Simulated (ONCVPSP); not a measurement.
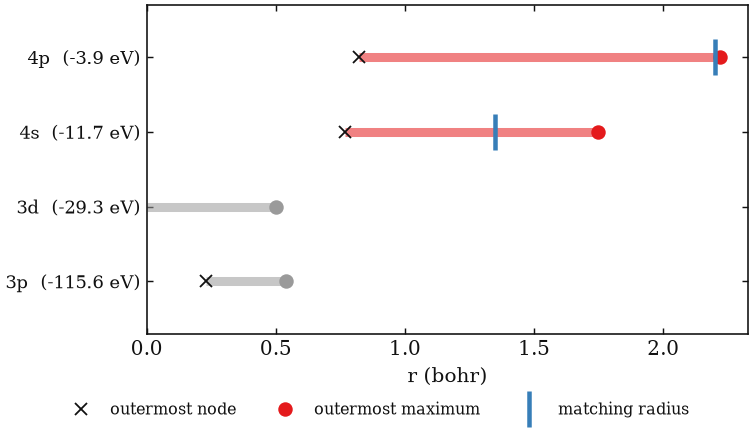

Outer shells of the all-electron reference atom: each bar runs from the outermost node (or the nucleus) to the outermost maximum of u(r); the tick is the radius chosen for the pseudo-wave. Shells without a tick have no pseudo-wave of their own. Levels, nodes and maxima are from ld1.x, scalar-relativistic.

- Radii against the shells: 4s: 1.35 bohr, between node and maximum; 4p: 2.20 bohr, between node and maximum.

# Run report: Ge, pseudopotential generation

Germanium (Ge, Z = 32), core [Ar] 3d10, reference valence 4s2 4p2, valence charge 4. Computed at this level: ONCV potential, revPBE, scalar-relativistic, made with ONCVPSP 4.0.1.

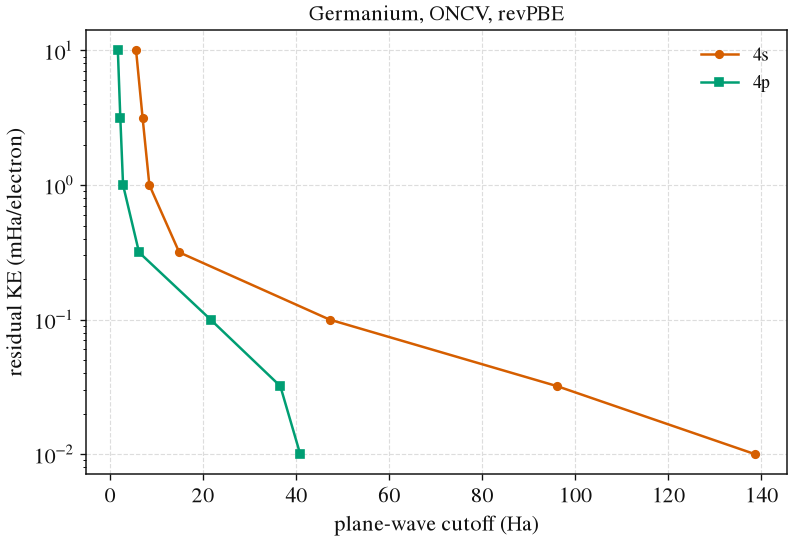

Residual kinetic energy of the pseudo-waves (the first of each channel, and further valence shells) beyond the plane-wave cutoff, as the generator prints it.

- Hardest wave at 1 mHa per electron: 4s, with rc = 1.35 bohr and qcut = 4.3 1/bohr. The optimisation minimises, but can't always remove, the kinetic energy above qcut²/2 = 9.2 Ha, and a larger rc would as a rule soften the wave at some cost in transferability.
- Cutoffs for the occupied states: 8.5 Ha for 1 mHa and 47 Ha for 0.1 mHa per electron. The first is set by 4s.
- Cutoffs for 1 mHa per electron: 4s: 8.5 Ha; 4p: 2.9 Ha. The potential isn't sound: its ghost test gives GHOST(-) flagged for s at -171.3 eV; GHOST(+) flagged for p at 108.8 eV (flags above 300 eV left out).

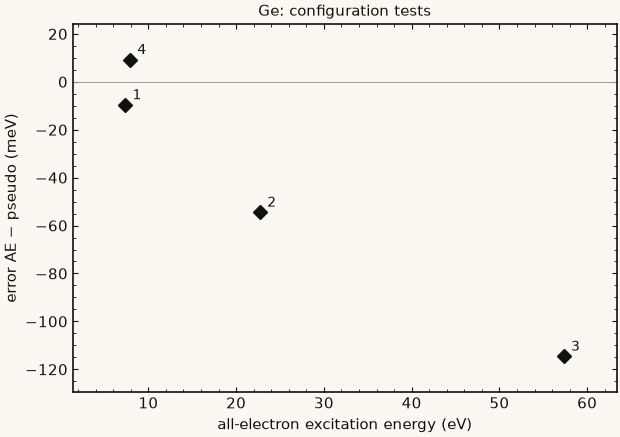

Errors, all-electron minus pseudo, of the energies of valence configurations relative to the unpolarised reference 4s2 4p2. Points: 1 = 4s2 4p1; 2 = 4s2 4p0; 3 = 4s1 4p0; 4 = 4s1 4p3.

- Worst configuration: 4s1 4p0 (charge +3): the error is -115 meV on an all-electron energy of +57.36 eV relative to the reference, or 0.2 %.
- Errors in meV: 4s2 4p1: -9.6; 4s2 4p0: -54; 4s1 4p0: -115; 4s1 4p3: +9.3.
- Configurations within 10 meV and within 50 meV: 2 and 2 of 4.

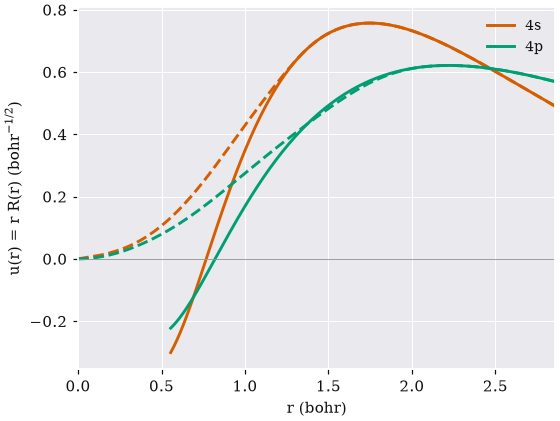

Partial waves u(r) = r R(r), all-electron (solid) and pseudo (dashed). The innermost oscillations of some all-electron curves aren't drawn. Reference configuration 4s2 4p2.

- Matching radii: 4s at 1.35 bohr; 4p at 2.20 bohr. The curves merge smoothly, so the plot gives these only roughly.
- Nodes of the pseudo-waves: 4s has no node; 4p has no node.

Input and output of the run follow.

The input:
```
# ATOM AND REFERENCE CONFIGURATION
# atsym  z   nc   nv     iexc    psfile
  Ge 32.00    6    2  -102130      upf
#
#   n    l    f
    1    0    2.00
    2    0    2.00
    2    1    6.00
    3    0    2.00
    3    1    6.00
    3    2   10.00
    4    0    2.00
    4    1    2.00
#
# PSEUDOPOTENTIAL AND OPTIMIZATION
# lmax
    1
#
#   l,   rc,      ep,       ncon, nbas, qcut
    0    1.35    0.00    3    7    4.30
    1    2.20    0.00    4    8    3.20
#
# LOCAL POTENTIAL
# lloc, lpopt,  rc(5),   dvloc0
    4    4    0.85    2.00
#
# VANDERBILT-KLEINMAN-BYLANDER PROJECTORs
# l, nproj, debl
    0    3    0.80
    1    2    0.95
#
# MODEL CORE CHARGE
# icmod, fcfact, rcfact
    0    0.00    0.00
#
# LOG DERIVATIVE ANALYSIS
# epsh1, epsh2, depsh
   -2.00    5.00    0.02
#
# OUTPUT GRID
# rlmax, drl
    6.00    0.01
#
# TEST CONFIGURATIONS
# ncnf
    4
# nvcnf
#   n    l    f
    2
    4    0    2.00
    4    1    1.00
#
    2
    4    0    2.00
    4    1    0.00
#
    2
    4    0    1.00
    4    1    0.00
#
    2
    4    0    1.00
    4    1    3.00
#
```

Launched with:
```bash
oncvpsp.x < Ge.dat > Ge.out
```

The program's output (extracts):
```
ONCVPSP  (Optimized Norm-Conservinng Vanderbilt PSeudopotential)
scalar-relativistic version 4.0.1

#   n    l    f        energy (Ha)
    1    0    2.00    -4.0284316E+02
    2    0    2.00    -5.0416665E+01
    2    1    6.00    -4.4047646E+01
    3    0    2.00    -6.1943047E+00
    3    1    6.00    -4.2490096E+00
    3    2   10.00    -1.0752992E+00
    4    0    2.00    -4.2877657E-01
    4    1    2.00    -1.4152985E-01

Reference configufation results
  iterations    25
  all-electron total energy (Ha)   -2.09899379D+03

Begin loop to  construct optimized pseudo wave functions
and semi-local pseudopoentials for all angular momenta

   Wellstate for l =  0  n =  5
     eigenvalue =   0.3712
     asymptotic potential =   0.8712
     half-point radius =  4.9478

   Wellstate for l =  0  n =  6
     eigenvalue =   1.1712
     asymptotic potential =   1.6712
     half-point radius =  5.0436

Calculating optimized projector #   1

 for l=   0

    Fraction of norm inside rc  0.149104
    Optimizing pswf for qcut=   4.29 a_B^-1,  ecut=   9.20 Ha
    Residual kinetic energy error=  5.75D-04 Ha

    Energy error per electron        Cutoff
         Ha          eV             Ha
         0.01000     0.27211        5.69
         0.00100     0.02721        8.54
         0.00010     0.00272       47.25
         0.00001     0.00027      138.64

Calculating optimized projector #   2

 for l=   0

    Fraction of norm inside rc  0.068438
    Optimizing pswf for qcut=   4.29 a_B^-1,  ecut=   9.20 Ha
    Residual kinetic energy error=  1.50D-03 Ha

    Energy error per electron        Cutoff
         Ha          eV             Ha
         0.01000     0.27211        6.46
         0.00100     0.02721        9.79
         0.00010     0.00272       43.36
         0.00001     0.00027      117.12

Calculating optimized projector #   3

 for l=   0

    Fraction of norm inside rc  0.058922
    Optimizing pswf for qcut=   4.29 a_B^-1,  ecut=   9.20 Ha
    Residual kinetic energy error=  4.56D-03 Ha

    Energy error per electron        Cutoff
         Ha          eV             Ha
         0.01000     0.27211        7.82
         0.00100     0.02721       11.97
         0.00010     0.00272       38.54
         0.00001     0.00027      157.06

   Wellstate for l =  1  n =  5
     eigenvalue =   0.8085
     asymptotic potential =   1.3085
     half-point radius =  4.0701

Calculating optimized projector #   1

 for l=   1

    Fraction of norm inside rc  0.325970
    Optimizing pswf for qcut=   3.19 a_B^-1,  ecut=   5.10 Ha
    Residual kinetic energy error=  4.68D-04 Ha

    Energy error per electron        Cutoff
         Ha          eV             Ha
         0.01000     0.27211        1.77
         0.00100     0.02721        2.89
         0.00010     0.00272       21.70
         0.00001     0.00027       40.95

Calculating optimized projector #   2

 for l=   1

    Fraction of norm inside rc  0.253995
    Optimizing pswf for qcut=   3.19 a_B^-1,  ecut=   5.10 Ha
    Residual kinetic energy error=  1.77D-03 Ha

    Energy error per electron        Cutoff
         Ha          eV             Ha
         0.01000     0.27211        2.77
         0.00100     0.02721        5.83
         0.00010     0.00272       15.55
         0.00001     0.00027       37.97

Construct Vanderbilt / Kleinmman-Bylander projectors

B matrix Hermiticity error, ll=   0
   1   2    3.5016E-05
   1   3   -6.8591E-05
   2   3    2.4349E-05

  Orthonormal projector coefficients -4.7278E+01  2.8981E+01  3.9637E+00

B matrix Hermiticity error, ll=   1
   1   2    4.4121E-05

  Orthonormal projector coefficients  5.2483E+00  6.5123E-01

Pseudoatom total energy   -3.768780

Diagnostic tests using Vanderbilt-Kleinman-Bylander pseudopotentials
  1 or more projectors used as specified by nproj input data

   l    rcore       rmatch      e in        delta e   norm test  slope test

   0   1.3570048   1.3982064  -0.4287766  -0.0000652   0.9999168   1.0002690
run_diag: lschvkbbe ERROR   2   1   0  60  3.71223426E-01  2.84101083E-01
   0   1.3570048   1.3982064   0.3712234  -0.0871223   0.0247414   0.0066211
run_diag: lschvkbbe ERROR   3   1   0  60  1.17122343E+00  1.00410108E+00
   0   1.3570048   1.3982064   1.1712234  -0.1671223   0.0972152   0.1277702

   1   2.2030168   2.2699052  -0.1415298  -0.0000002   1.0000182   1.0000629
   1   2.2030168   2.2699052   0.8084702   0.0000005   1.0001226   1.0001226

 Testing for bound ghosts
   n   l    E NL Schr. Eq   E Basis Diag.   E Cutoff

       0                       -6.295331    187.70  WARNING - GHOST(-)
   1   0       -0.428842       -0.391545    187.70

   2   1       -0.141530       -0.133940     62.02

 Testing for highly-localized positive-energy ghosts
       l    <radius>/rc     E Basis Diag.   E Cutoff

       0        0.787466       88.411667    187.70  WARNING - GHOST(+)

       1        0.810720        3.998659     62.02  WARNING - GHOST(+)

Test configuration 0

   n   l     f        eae           eps        diff
   1   0  2.0000 -402.84316146
   2   0  2.0000  -50.41666506
   2   1  6.0000  -44.04764577
   3   0  2.0000   -6.19430472
   3   1  6.0000   -4.24900959
   3   2 10.0000   -1.07529923
   4   0  2.0000   -0.42877657   -0.42884174   -6.52D-05
   4   1  2.0000   -0.14152985   -0.14153002   -1.74D-07

    Total energies and differences
      AE_ref= -2.09899379D+03  AE_tst= -2.09899379D+03  dif=  0.00D+00
      PS_ref= -3.76877996D+00  PS_tst= -3.76877996D+00  dif=  3.11D-15
      PSP excitation error= -3.11D-15

Test configuration 1

   n   l     f        eae           eps        diff
   1   0  2.0000 -403.17776185
   2   0  2.0000  -50.74860919
   2   1  6.0000  -44.37992417
   3   0  2.0000   -6.52569066
   3   1  6.0000   -4.58043863
   3   2 10.0000   -1.40610727
   4   0  2.0000   -0.72682379   -0.72821782   -1.39D-03
   4   1  1.0000   -0.41071477   -0.41155467   -8.40D-04

    Total energies and differences
      AE_ref= -2.09899379D+03  AE_tst= -2.09872218D+03  dif=  2.72D-01
      PS_ref= -3.76877996D+00  PS_tst= -3.49682215D+00  dif=  2.72D-01
      PSP excitation error= -3.52D-04

Test configuration 2

   n   l     f        eae           eps        diff
   1   0  2.0000 -403.58610746
   2   0  2.0000  -51.15072253
   2   1  6.0000  -44.78277285
   3   0  2.0000   -6.92660583
   3   1  6.0000   -4.98134834
   3   2 10.0000   -1.80526794
   4   0  2.0000   -1.07014067   -1.07388068   -3.74D-03

    Total energies and differences
      AE_ref= -2.09899379D+03  AE_tst= -2.09815800D+03  dif=  8.36D-01
      PS_ref= -3.76877996D+00  PS_tst= -2.93099269D+00  dif=  8.38D-01
      PSP excitation error= -2.00D-03

Test configuration 3

   n   l     f        eae           eps        diff
   1   0  2.0000 -404.11432452
   2   0  2.0000  -51.66612172
   2   1  6.0000  -45.29925647
   3   0  2.0000   -7.44241598
   3   1  6.0000   -5.49670161
   3   2 10.0000   -2.31530619
   4   0  1.0000   -1.47832330   -1.47517788    3.15D-03

    Total energies and differences
      AE_ref= -2.09899379D+03  AE_tst= -2.09688588D+03  dif=  2.11D+00
      PS_ref= -3.76877996D+00  PS_tst= -1.65666401D+00  dif=  2.11D+00
      PSP excitation error= -4.21D-03

Test configuration 4

   n   l     f        eae           eps        diff
   1   0  2.0000 -402.91002887
   2   0  2.0000  -50.48070427
   2   1  6.0000  -44.11171845
   3   0  2.0000   -6.26052620
   3   1  6.0000   -4.31504872
   3   2 10.0000   -1.13942454
   4   0  1.0000   -0.46358703   -0.46285164    7.35D-04
   4   1  3.0000   -0.16703834   -0.16716241   -1.24D-04

    Total energies and differences
      AE_ref= -2.09899379D+03  AE_tst= -2.09870180D+03  dif=  2.92D-01
      PS_ref= -3.76877996D+00  PS_tst= -3.47713116D+00  dif=  2.92D-01
      PSP excitation error=  3.40D-04
```

Summary:

- outcome: generated, with a ghost state
- cutoffs needed: 8.5 Ha and 47 Ha (the cutoffs at which the residual kinetic energy of the hardest occupied pseudo-wave falls to 1 and 0.1 mHa per electron)
- ghost test: GHOST(-) flagged for s at -171.3 eV; GHOST(+) flagged for p at 108.8 eV (flags above 300 eV left out)
- largest excitation error: -115 meV (all-electron minus pseudo) for 4s1 4p0, out of 4 test configurations
- range over which the phases arctan(r R′/R) at the test radius agree within 0.05 rad (a looser test near the poles than one of phase shifts): s: over the whole range computed; p: up to about 2.6 Ha; d: not judged, local potential alone; f: not judged, local potential alone
- hardware: 1 CPU thread, shared host
- wall time: 3.4 s

Notes:

The potential has a bound ghost state, so it can't be used as it stands.
